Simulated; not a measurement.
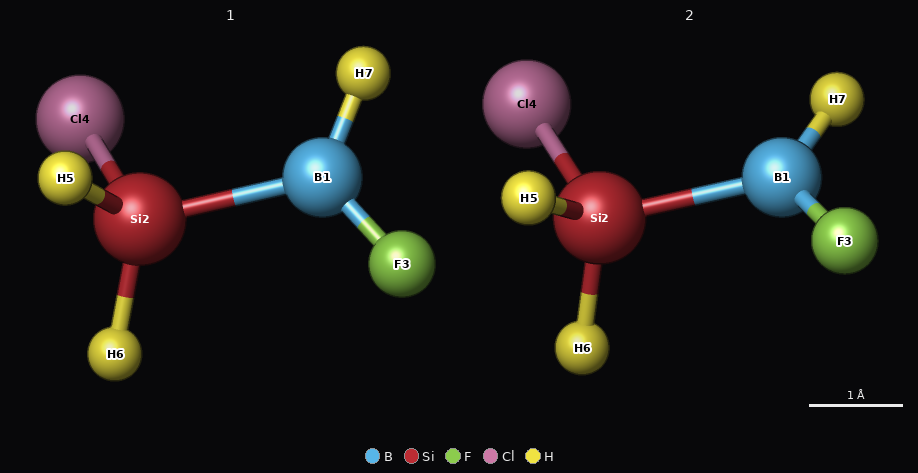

Two geometries of BSiH₃ClF, drawn at one scale. One is the start of a relaxation, the other its converged end. The picture is a ball-and-stick view, seen at a tilt.

These are results of RKS PBE0-D4/def2-TZVP, not measurements. (force threshold 0.005 eV/Å; at most 200 steps)

Q: Which of the two is the end point?

A: Structure 2 is the relaxed one. The largest move after the best rigid fit is that of F3, 0.58 Å. By element the largest moves are F 0.58 Å, H 0.56 Å, Cl 0.29 Å, Si 0.03 Å, B 0.02 Å. Near-neighbour distances that change, for instance: Si2–Cl4 2.095 → 2.062 Å, B1–H7 1.223 → 1.201 Å, Si2–H5 1.508 → 1.486 Å, Si2–H6 1.504 → 1.486 Å. Among the angles between lasting bonds that change: B1–Si2–Cl4 106.5° → 109.4°, B1–Si2–H6 114.1° → 111.3°, Si2–B1–H7 122.3° → 124.6°. Among other motions, groups turn about B1–Si2 by about 40°. After 26 accepted moves (29 points after the start) the energy has fallen by 0.71 kcal/mol. Largest force component: 0.44 eV/Å at the start, 0.0045 eV/Å at the end. The line search rejected the trial steps at points 9, 12, 19 of the run, counted from 0.

The PBE0-D4/def2-TZVP run behind this (7 atoms in its input) needed 85 s of wall time on 2 threads of Arm Neoverse V2. Launch command: `dft run in.yaml --threads 2 --pin off --events-out ev --progress --plain --max-ram 4352MiB`. The host was shared, and the program was a development build.
